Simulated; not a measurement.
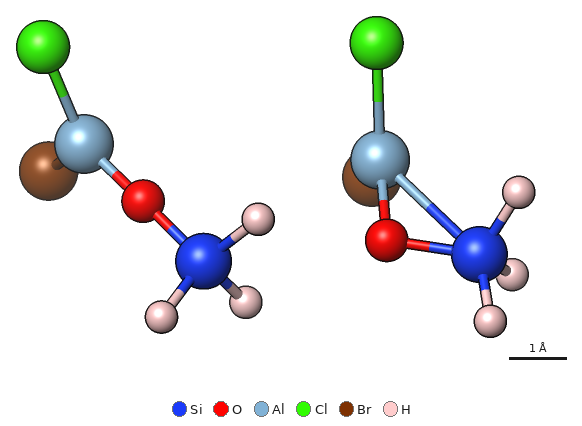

Two geometries of AlSiH3OBrCl (coarse preliminary run), drawn at one scale. One is the start of a relaxation, the other its converged end. A ball-and-stick model, seen from a free direction.

Theory: RKS PBE-D4/def2-SVP. (force threshold 0.03 eV/Å; at most 200 steps)

Which of the two is the end point?

Answer. The left one is the relaxed one. The start comes from a force field. The atom that moves furthest after the best rigid fit is the O atom (1.20 Å). By element the largest moves are O 1.20 Å, H 0.81 Å, Cl 0.77 Å, Br 0.59 Å, Al 0.35 Å, Si 0.30 Å. Some distances before and after: Al–Si 2.782 → 3.354 Å, Al–Cl 2.246 → 2.096 Å, Al–O 1.837 → 1.690 Å, Al–Br 2.368 → 2.246 Å. Bond angles that change, for instance: Si–O–Al 104.4° → 174.5°, O–Si–H 114.2° → 109.7°, H–Si–H 105.4° → 109.1°. The energy falls by 20.2 kcal/mol in 9 accepted moves (10 points after the start). Largest force component: 2.3 eV/Å at the start, 0.019 eV/Å at the end. The line search rejected the trial step at point 9 of the run, counted from 0.

Run time: a run of the calculation behind this (8 atoms in its input) took 6 s of wall time on 4 threads of AMD EPYC 9R45. The command was `dft run in.yaml --threads 4 --pin off --events-out ev --progress --plain --max-ram 10444MiB`. The host was shared, so the time is rough. The program was a development build.
